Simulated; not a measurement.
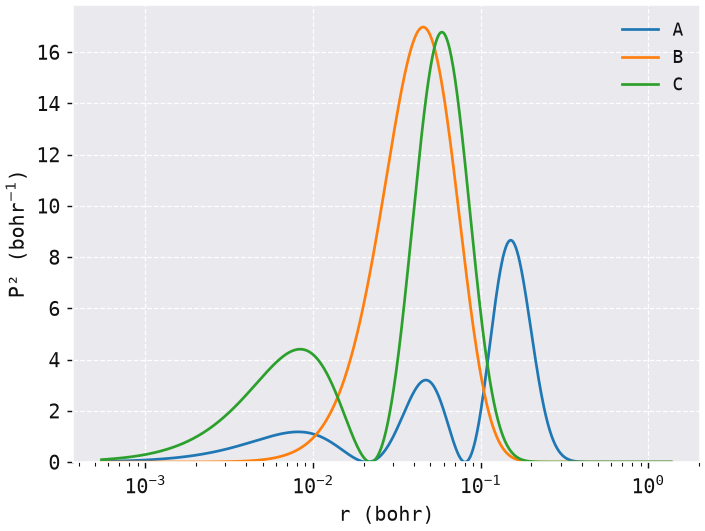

The U⁷⁹⁺ ion in the configuration [Ne] 3s2 5s1. Computed with the in-house radial solver: non-relativistic Kohn-Sham, PBE, spin-unpolarised, spherical densities, point nucleus.

The plot shows the radial probability densities P² of 3s, 2s and 2p.

**Which curve belongs to which orbital?**

A is 3s; B is 2p; C is 2s. 2p: outer maximum at 0.0453 bohr, ⟨r⟩ = 0.0571 bohr, 0 nodes, eigenvalue −24.13 keV; 2s: outer maximum at 0.0586 bohr, ⟨r⟩ = 0.0678 bohr, 1 node, eigenvalue −24.59 keV; 3s: outer maximum at 0.151 bohr, ⟨r⟩ = 0.157 bohr, 2 nodes, eigenvalue −10.42 keV.

Run time: the run behind this took 0.03 s (wall time) on one thread (processor not recorded).
